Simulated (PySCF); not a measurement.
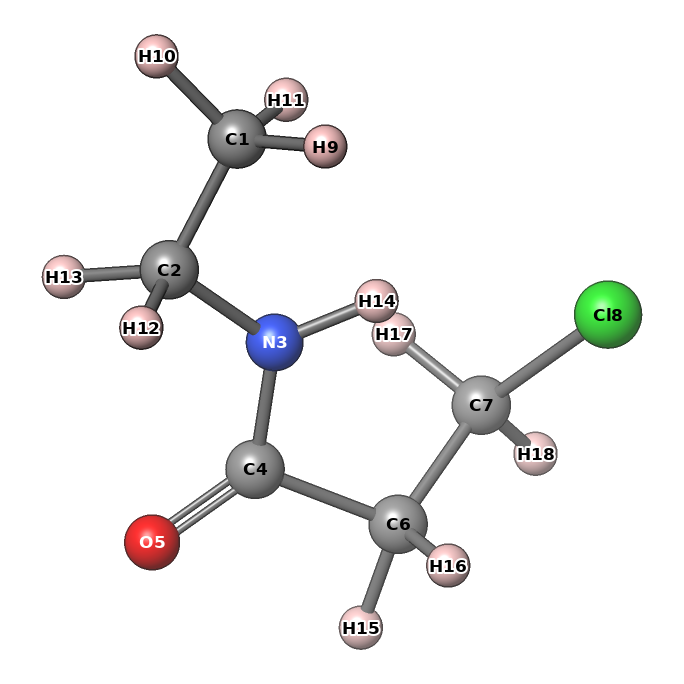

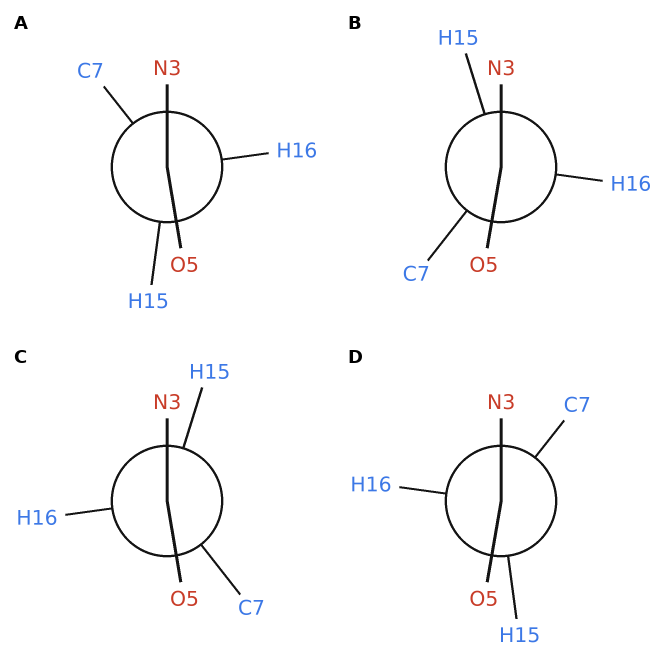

Depth is shown by fading: the farther an atom, the more it takes the colour of the background. Bonds that would overlap in a projection are set slightly apart. Geometry: a frame of a GFN2-xTB molecular-dynamics simulation, not a minimum.

**Which Newman projection shows the view along C4–C6, with C4 in front?**

A. The torsion angle O5–C4–C6–C7 is 152°, antiperiplanar (anti).

Cost: the PBE0/pcSseg-1 NMR shielding run behind this (18 atoms in its input) needed 91 s (wall time) on one thread (processor not recorded).
